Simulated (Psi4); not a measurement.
# CH6AlFSi (SMILES C[SiH2][AlH][F]), step by step

We compute a geometry optimisation (singlet CH6AlFSi, PBE0/def2-SVPD), then a single-point energy (doublet CH6AlFSi+, UPBE0/def2-SVPD), then a geometry optimisation (doublet CH6AlFSi+, UPBE0/def2-SVPD), then the energy (doublet CH6AlFSi−, UPBE0/def2-SVPD), then a structure relaxation (doublet CH6AlFSi−, UPBE0/def2-SVPD) of CH6AlFSi. 

The calculation is run with Psi4 1.11.

## (1) Starting point

The species is CH6AlFSi (10 atoms), meant as a singlet with charge 0. SMILES: `C[SiH2][AlH][F]`. The coordinates come from a PBE0-D4/def2-TZVP relaxation. This is one conformer, not always the lowest. The run starts from this shape.

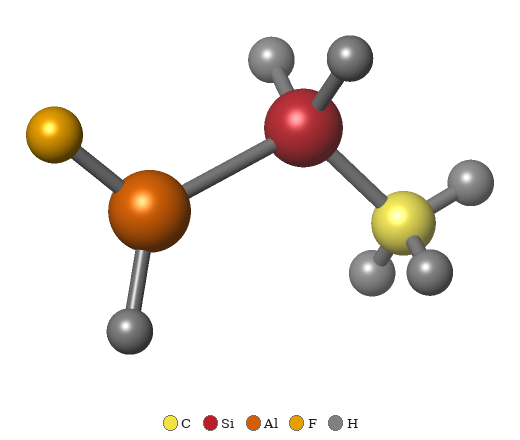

The structure, seen from a chosen angle (carbon yellow, silicon red, aluminium orange, fluorine amber, hydrogen grey).

## (2) A geometry optimisation at PBE0/def2-SVPD (density fitting) (run 1)

ch6alfsi.xyz reads:

```xyz
10
CH6AlFSi
C      0.209300     1.522100    -0.549700
Si    -0.487300     0.185700     0.578100
Al     0.320500    -2.061900     0.018500
F     -0.271300    -3.324400     0.910100
H     -0.171000     2.504900    -0.262800
H     -0.069900     1.340800    -1.589900
H      1.299800     1.551100    -0.495300
H     -1.978700     0.198000     0.509600
H     -0.129200     0.490400     1.995500
H      1.361100    -2.457900    -1.111000
```

job.py reads:

```python
import psi4

psi4.set_memory(1600000000)
psi4.set_num_threads(1)
psi4.core.set_output_file('run.log', False)

with open('ch6alfsi.xyz') as f:
    atoms = ''.join(f.readlines()[2:])
m = psi4.geometry('0 1\n' + atoms + 'symmetry c1')

psi4.set_options({
    'basis': 'def2-SVPD',
})

E = psi4.optimize("pbe0", molecule=m)
print(f'total energy {E:.8f} hartree = {E * 27.211386:.5f} eV')
m.save_xyz_file('final.xyz', False)
for k, v in sorted(psi4.core.scalar_variables().items()):
    print(f'{k:45s} {v:18.10f}')
```

On the command line:

```sh
python job.py
```

run.log:

```text
gradient() will perform analytic gradient computation.

   => Loading Basis Set <=

    Name: DEF2-SVPD
    Role: ORBITAL
    Keyword: BASIS

         ---------------------------------------------------------
                                   SCF
                              RKS Reference
                        1 Threads,   1525 MiB Core
         ---------------------------------------------------------

  ==> Geometry <==

    Molecular point group: c1
    Full point group: C1

    Geometry (in Angstrom), charge = 0, multiplicity = 1:

       Center              X                  Y                   Z               Mass
    ------------   -----------------  -----------------  -----------------  -----------------
         C            0.288793415735     2.518529586792    -0.836702241493    12.000000000000
         SI          -0.407806584265     1.182129586792     0.291097758507    27.976926534650
         AL           0.399993415735    -1.065470413208    -0.268502241493    26.981538530000
[... 6 lines of this table left out ...]
         H            1.440593415735    -1.461470413208    -1.398002241493     1.007825032230

  Running in c1 symmetry.

  Rotational constants: A =      0.40392  B =      0.05821  C =      0.05229 [cm^-1]
  Rotational constants: A =  12109.11495  B =   1745.02789  C =   1567.55368 [MHz]
  Nuclear repulsion =  191.941246076337649

  Charge       = 0
  Multiplicity = 1
  Electrons    = 48
  Nalpha       = 24
  Nbeta        = 24

  ==> Algorithm <==

  SCF Algorithm Type is DF.
  DIIS enabled.
  MOM disabled.
  Fractional occupation disabled.
  Guess Type is SAD.
  Energy threshold   = 1.00e-08
  Density threshold  = 1.00e-08
  Integral threshold = 1.00e-12

  ==> Primary Basis <==

  Basis Set: DEF2-SVPD
    Blend: DEF2-SVPD
    Number of shells: 61
    Number of basis functions: 139
    Number of Cartesian functions: 147
    Spherical Harmonics?: true
    Max angular momentum: 2

  ==> DFT Potential <==

   => LibXC <=

    Version 7.1.2

   => Composite Functional: PBE0 <=

    PBE0 Hyb-GGA Exchange-Correlation Functional

    Deriv               =              1
    GGA                 =           TRUE
    Meta                =          FALSE

    Exchange Hybrid     =           TRUE
    MP2 Hybrid          =          FALSE

   => Exchange Functionals <=

    0.7500   Perdew, Burke & Ernzerhof

   => Exact (HF) Exchange <=

    0.2500               HF

   => Correlation Functionals <=

    1.0000   Perdew, Burke & Ernzerhof

   => LibXC Density Thresholds  <==

    XC_HYB_GGA_XC_PBEH:  1.00E-15

   => Molecular Quadrature <=

    Radial Scheme          =       TREUTLER
    Pruning Scheme         =           NONE
    Nuclear Scheme         =       TREUTLER

    Blocking Scheme        =         OCTREE
    BS radius alpha        =              1
    Pruning alpha          =              1
    Radial Points          =             75
    Spherical Points       =            302
    Total Points           =         217426
    Total Blocks           =           1694
    Max Points             =            256
    Max Functions          =            136
    Weights Tolerance      =       1.00E-15

   => Loading Basis Set <=

    Name: (DEF2-SVPD AUX)
    Role: JKFIT
    Keyword: DF_BASIS_SCF

  ==> Integral Setup <==

  DFHelper Memory: AOs need 0.078 GiB; user supplied 0.413 GiB.
  SCF_SUBTYPE=INCORE selected. In-core MEM_DF algorithm will be used.
  Using in-core AOs.

  ==> MemDFJK: Density-Fitted J/K Matrices <==

    J tasked:                   Yes
    K tasked:                   Yes
    wK tasked:                   No
    Memory [MiB]:               422
    Algorithm:                 Core
    Schwarz Cutoff:           1E-12
    Mask sparsity (%):       3.4574
    Fitting Condition:        1E-10

   => Auxiliary Basis Set <=

  Basis Set: (DEF2-SVPD AUX)
    Blend: DEF2-UNIVERSAL-JKFIT
    Number of shells: 162
    Number of basis functions: 516
    Number of Cartesian functions: 612
    Spherical Harmonics?: true
    Max angular momentum: 4

  Cached 100.0% of DFT collocation blocks in 0.705 [GiB].

  Minimum eigenvalue in the overlap matrix is 3.1562931692E-04.
  Reciprocal condition number of the overlap matrix is 3.5880608295E-05.
    Using symmetric orthogonalization.

  ==> Pre-Iterations <==

  SCF Guess: Superposition of Atomic Densities via on-the-fly atomic UHF (no occupation information).

   -------------------------
    Irrep   Nso     Nmo
   -------------------------
     A        139     139
   -------------------------
    Total     139     139
   -------------------------

  ==> Iterations <==

                           Total Energy        Delta E     RMS |[F,P]|

   @DF-RKS iter SAD:  -672.09126382260047   -6.72091e+02   0.00000e+00
   @DF-RKS iter   1:  -672.64278822123845   -5.51524e-01   5.34688e-03 DIIS/ADIIS
   @DF-RKS iter   2:  -672.43583840554061    2.06950e-01   7.40097e-03 DIIS/ADIIS
   @DF-RKS iter   3:  -672.89219626638248   -4.56358e-01   1.01499e-03 DIIS/ADIIS
   @DF-RKS iter   4:  -672.89900481583049   -6.80855e-03   3.43435e-04 DIIS/ADIIS
   @DF-RKS iter   5:  -672.90008097895861   -1.07616e-03   4.60249e-05 DIIS
   @DF-RKS iter   6:  -672.90011064790906   -2.96690e-05   1.06241e-05 DIIS
   @DF-RKS iter   7:  -672.90011217003826   -1.52213e-06   1.97311e-06 DIIS
   @DF-RKS iter   8:  -672.90011221942234   -4.93841e-08   3.67371e-07 DIIS
   @DF-RKS iter   9:  -672.90011222139128   -1.96894e-09   5.51709e-08 DIIS
   @DF-RKS iter  10:  -672.90011222142880   -3.75167e-11   8.19160e-09 DIIS
  Energy and wave function converged.

  ==> Post-Iterations <==

[... 33 lines left out ...]
    Nuclear Repulsion Energy =            191.9412460763376487
[... 3 lines left out ...]
    Empirical Dispersion Energy =           0.0000000000000000
[... 17 lines left out ...]
 Dipole Y            :        -11.4286942           12.2152278            0.7865336
[... 124 lines left out ...]
	Measures of convergence in internal coordinates in au.
[... 144 lines left out ...]
                           Total Energy        Delta E     RMS |[F,P]|
[... 4 lines left out ...]
   @DF-RKS iter   3:  -672.90075394877147   -7.88626e-05   6.64298e-06 DIIS
[... 3 lines left out ...]
   @DF-RKS iter   7:  -672.90075434079256   -3.99154e-10   1.89739e-08 DIIS
[... 14 lines left out ...]
  @DF-RKS Final Energy:  -672.90075434079745
[... 6 lines left out ...]
    DFT Exchange-Correlation Energy =     -43.3370298129620508
[... 17 lines left out ...]
 Dipole X            :         -0.2632467            0.5312046            0.2679579
[... 92 lines left out ...]
	                                 ==> Convergence Check <==
[... 78 lines left out ...]
    Weights Tolerance      =       1.00E-15
[... 34 lines left out ...]
   @DF-RKS iter   2:  -672.90079992009373   -1.22478e-06   6.84923e-06 DIIS
[... 3 lines left out ...]
   @DF-RKS iter   6:  -672.90080053588088   -5.44787e-10   8.20222e-08 DIIS
[... 9 lines left out ...]
    Final Occupation by Irrep:
[... 11 lines left out ...]
    Two-Electron Energy =                 491.9920556725035112
[... 3 lines left out ...]
    Total Energy =                       -672.9008005359356730
[... 59 lines left out ...]
    Weights Tolerance      =       1.00E-15
[... 56 lines left out ...]
	  Convergence Criteria     1.00e-06 *    3.00e-04 *             o    1.20e-03 *             o
[... 103 lines left out ...]
   @DF-RKS iter   1:  -672.90052417152094    1.07675e-03   4.14652e-05 DIIS
[... 3 lines left out ...]
   @DF-RKS iter   5:  -672.90055346791519   -1.27170e-07   1.03476e-06 DIIS
[... 3 lines left out ...]
  Energy and wave function converged.
[... 17 lines left out ...]
    One-Electron Energy =               -1312.2447324984932493
[... 3 lines left out ...]
    VV10 Nonlocal Energy =                  0.0000000000000000
[... 17 lines left out ...]
 Dipole Z            :          2.5131914           -2.9358142           -0.4226228
[... 97 lines left out ...]
	   Step    Total Energy     Delta E     Max Force     RMS Force      Max Disp      RMS Disp
[... 93 lines left out ...]
   @DF-RKS iter   0:  -672.89775757433279   -6.72898e+02   5.63017e-04
[... 3 lines left out ...]
   @DF-RKS iter   4:  -672.90080911451582   -3.84127e-07   2.95063e-06 DIIS
[... 3 lines left out ...]
   @DF-RKS iter   8:  -672.90080919980642   -3.00133e-11   4.49767e-09 DIIS
[... 17 lines left out ...]
    Nuclear Repulsion Energy =            190.6665885156667173
[... 3 lines left out ...]
    Empirical Dispersion Energy =           0.0000000000000000
[... 17 lines left out ...]
 Dipole Y            :        -11.4064075           12.2500121            0.8436046
[... 93 lines left out ...]
	Measures of convergence in internal coordinates in au.
[... 96 lines left out ...]
                           Total Energy        Delta E     RMS |[F,P]|
[... 4 lines left out ...]
   @DF-RKS iter   3:  -672.90081114319810   -5.57139e-08   6.48716e-07 DIIS
[... 3 lines left out ...]
  Energy and wave function converged.
[... 17 lines left out ...]
    One-Electron Energy =               -1312.2585019766659116
[... 3 lines left out ...]
    VV10 Nonlocal Energy =                  0.0000000000000000
[... 17 lines left out ...]
 Dipole Z            :          2.4194582           -2.9041346           -0.4846763
[... 97 lines left out ...]
	   Step    Total Energy     Delta E     Max Force     RMS Force      Max Disp      RMS Disp
[... 104 lines left out ...]
   @DF-RKS iter   0:  -672.90085730593296   -6.72901e+02   8.82103e-05
[... 3 lines left out ...]
   @DF-RKS iter   4:  -672.90081206680350   -1.03064e-08   5.80054e-07 DIIS
[... 3 lines left out ...]
  Energy and wave function converged.
[... 17 lines left out ...]
    Virtual:

      25A     -0.063712    26A     -0.013672    27A     -0.003354
      28A      0.030054    29A      0.051724    30A      0.057907
      31A      0.061863    32A      0.062818    33A      0.079656
[... 34 lines of this table left out ...]
     136A      3.371808   137A      3.373506   138A      3.419399
     139A      3.511363

    Final Occupation by Irrep:
              A
    DOCC [    24 ]
    NA   [    24 ]
    NB   [    24 ]

  @DF-RKS Final Energy:  -672.90081206947900

   => Energetics <=

    Nuclear Repulsion Energy =            190.7110586025890200
    One-Electron Energy =               -1312.3118528137301837
    Two-Electron Energy =                 492.0353127501963399
    DFT Exchange-Correlation Energy =     -43.3353306085342922
    Empirical Dispersion Energy =           0.0000000000000000
    VV10 Nonlocal Energy =                  0.0000000000000000
    Total Energy =                       -672.9008120694791160

Computation Completed

Properties will be evaluated at   0.000000,   0.000000,   0.000000 [a0]

Properties computed using the SCF density matrix

 Multipole Moments:

 ------------------------------------------------------------------------------------
     Multipole            Electronic (a.u.)      Nuclear  (a.u.)        Total (a.u.)
 ------------------------------------------------------------------------------------

 L = 1.  Multiply by 2.5417464519 to convert [e a0] to [Debye]
 Dipole X            :         -0.2133992            0.4850829            0.2716836
 Dipole Y            :        -11.3825683           12.2268047            0.8442363
 Dipole Z            :          2.4249732           -2.9158878           -0.4909146
 Magnitude           :                                                    1.0136785

 ------------------------------------------------------------------------------------

	total time  =          7 seconds =       0.12 minutes

         ------------------------------------------------------------
                                   SCF GRAD
         ------------------------------------------------------------

  ==> Geometry <==

    Molecular point group: c1
    Full point group: C1

    Geometry (in Angstrom), charge = 0, multiplicity = 1:

       Center              X                  Y                   Z               Mass
    ------------   -----------------  -----------------  -----------------  -----------------
         C            0.287464753505     2.531908793351    -0.839668037628    12.000000000000
         SI          -0.413987762472     1.180343235528     0.282367393759    27.976926534650
         AL           0.401655159822    -1.064791174602    -0.282608183712    26.981538530000
[... 6 lines of this table left out ...]
         H            1.414832712901    -1.494392137519    -1.426115866456     1.007825032230

  Nuclear repulsion =  190.711058602589020

   => Molecular Quadrature <=

    Radial Scheme          =       TREUTLER
    Pruning Scheme         =           NONE
    Nuclear Scheme         =       TREUTLER

    Blocking Scheme        =         OCTREE
    BS radius alpha        =              1
    Pruning alpha          =              1
    Radial Points          =             75
    Spherical Points       =            302
    Total Points           =         217478
    Total Blocks           =           1687
    Max Points             =            256
    Max Functions          =            137
    Weights Tolerance      =       1.00E-15

  -Total Gradient:
     Atom            X                  Y                   Z
    ------   -----------------  -----------------  -----------------
       1        0.000046067904    -0.000103351567    -0.000036822460
       2       -0.000084796830    -0.000003563377     0.000058175181
       3       -0.000014211815     0.000058877568     0.000040646052
[... 6 lines of this table left out ...]
      10       -0.000052395277    -0.000081489396     0.000073163242

	total time  =          4 seconds =       0.07 minutes

    			-----------------------------------------

    			 OPTKING 3.0: for geometry optimizations

    			        with contributions from

    			-----------------------------------------

	                            ===> Fragment 1 <==

	 Z (Atomic Numbers)          Masses                          Geom
	       6.000000            12.000000          0.54322965  4.78461419 -1.58674263
	      14.000000            27.976927         -0.78232349  2.23052545  0.53359704
	      13.000000            26.981539          0.75901825 -2.01216370 -0.53405207
[... 6 lines of this table left out ...]
	       1.000000             1.007825          2.67364634 -2.82399186 -2.69496841

	 - Coordinate -           - BOHR/RAD -       - ANG/DEG -
	 R(1,2)           =         3.574395           1.891488
	 R(1,5)           =         2.078052           1.099658
	 R(1,6)           =         2.078294           1.099786
[... 35 lines of this table left out ...]
	 D(9,2,3,10)      =        -2.123720        -121.680212

	        --- Internal Coordinate Step in ANG or DEG, aJ/ANG or AJ/DEG ---
	-------------------------------------------------------------------------------
	           Coordinate      Previous         Force          Change          New
	           ----------      --------        ------          ------        ------
	               R(1,2)       1.89149        0.00044        0.00011       1.89160
	               R(1,5)       1.09966        0.00041        0.00007       1.09973
	               R(1,6)       1.09979        0.00049        0.00009       1.09987
[... 35 lines of this table left out ...]
	          D(9,2,3,10)    -121.68021       -0.00000       -0.25599    -121.93620
	-------------------------------------------------------------------------------

	                                 ==> Convergence Check <==

	Measures of convergence in internal coordinates in au.

	Criteria marked as inactive (o), active & met (*), and active & unmet ( ).

	----------------------------------------------------------------------------------------------
	   Step    Total Energy     Delta E     Max Force     RMS Force      Max Disp      RMS Disp
	----------------------------------------------------------------------------------------------
	  Convergence Criteria     1.00e-06 *    3.00e-04 *             o    1.20e-03 *             o
	----------------------------------------------------------------------------------------------
	     7    -672.90081207   -9.23e-07 *    1.49e-04 *    3.92e-05 o    4.72e-03      1.65e-03 o  ~
	----------------------------------------------------------------------------------------------

Next Geometry in Ang
	Fragment 1 (Ang)

	    C   0.2876475801   2.5331989851  -0.8391870162
	   Si  -0.4135277707   1.1799807635   0.2812205244
	   Al   0.4018328462  -1.0654901561  -0.2833423502
[... 6 lines of this table left out ...]
	    H   1.4118768098  -1.4985444271  -1.4283312921

    Final optimized geometry and variables:
    Molecular point group: c1
    Full point group: C1

    Geometry (in Angstrom), charge = 0, multiplicity = 1:

    C            0.287464753505     2.531908793351    -0.839668037628
    SI          -0.413987762472     1.180343235528     0.282367393759
    AL           0.401655159822    -1.064791174602    -0.282608183712
[... 6 lines of this table left out ...]
    H            1.414832712901    -1.494392137519    -1.426115866456

[set-up sections that repeat, and orbital energies of the middle runs, are left out above]
```

Standard output:

```text
Some dependencies such as QCElemental have not yet finished migration to pydantic v2. If issues are encountered please downgrade pydantic or upgrade QCElemental as appropriate
	Energy has increased in a minimization.
	Energy ratio indicates iffy step.
	Intrafrag trust radius decreased to   0.25.
Optimizer: Optimization complete!
total energy -672.90081207 hartree = -18310.56374 eV
CURRENT ENERGY                                   -672.9008120695
CURRENT REFERENCE ENERGY                         -672.9008120695
DD SOLVATION ENERGY                                 0.0000000000
DFT FUNCTIONAL TOTAL ENERGY                      -672.9008120695
DFT TOTAL ENERGY                                 -672.9008120695
DFT VV10 ENERGY                                     0.0000000000
DFT XC ENERGY                                     -43.3353306085
GRID ELECTRONS ALPHA                               24.0000359709
GRID ELECTRONS BETA                                24.0000359709
GRID ELECTRONS TOTAL                               48.0000719417
NUCLEAR REPULSION ENERGY                          190.7110586026
ONE-ELECTRON ENERGY                             -1312.3118528137
OPTIMIZATION ITERATIONS                             7.0000000000
PCM POLARIZATION ENERGY                             0.0000000000
PE ENERGY                                           0.0000000000
SCF ITERATION ENERGY                             -672.9008120695
SCF ITERATIONS                                      7.0000000000
SCF TOTAL ENERGY                                 -672.9008120695
TWO-ELECTRON ENERGY                               492.0353127502
XC GRID RADIAL POINTS                              75.0000000000
XC GRID SPHERICAL POINTS                          302.0000000000
XC GRID TOTAL POINTS                           217478.0000000000
```

It took 89 s on 1 thread of Intel Xeon Platinum 8375C at 2.90GHz (Ice Lake), shared host; peak memory 1.1 GiB.

Steps, from the record of the run:

```csv
step,energy from the first frame kept (eV),largest force (eV/Å)
0,0.0000,0.8884
1,-0.0175,0.2887
2,-0.0187,0.0658
3,-0.0120,0.2583
4,-0.0190,0.0194
5,-0.0190,0.0140
6,-0.0190,0.0062
```

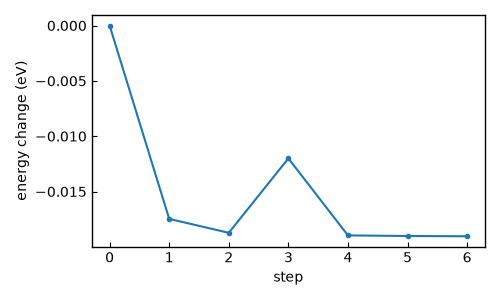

Energy along the run.

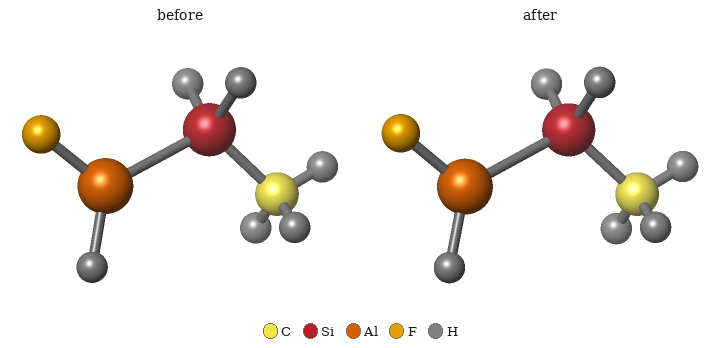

Before and after, at one scale.

After the run. Bond lengths: C1–Si2 1.891 Å, Si2–Al3 2.455 Å, Al3–F4 1.686 Å, C1–H5 1.100 Å, C1–H6 1.100 Å, C1–H7 1.100 Å, Si2–H8 1.500 Å, Si2–H9 1.500 Å, Al3–H10 1.587 Å. Some angles: C1–Si2–Al3 113.2°, Si2–Al3–F4 116.4°, C1–Si2–H8 109.7°, C1–Si2–H9 109.7°, Al3–Si2–H8 108.8°, Al3–Si2–H9 108.7°, Si2–C1–H5 110.7°, Si2–C1–H6 111.2°, Si2–C1–H7 111.2°, Si2–Al3–H10 128.7°.

[end of part 1 of 3]
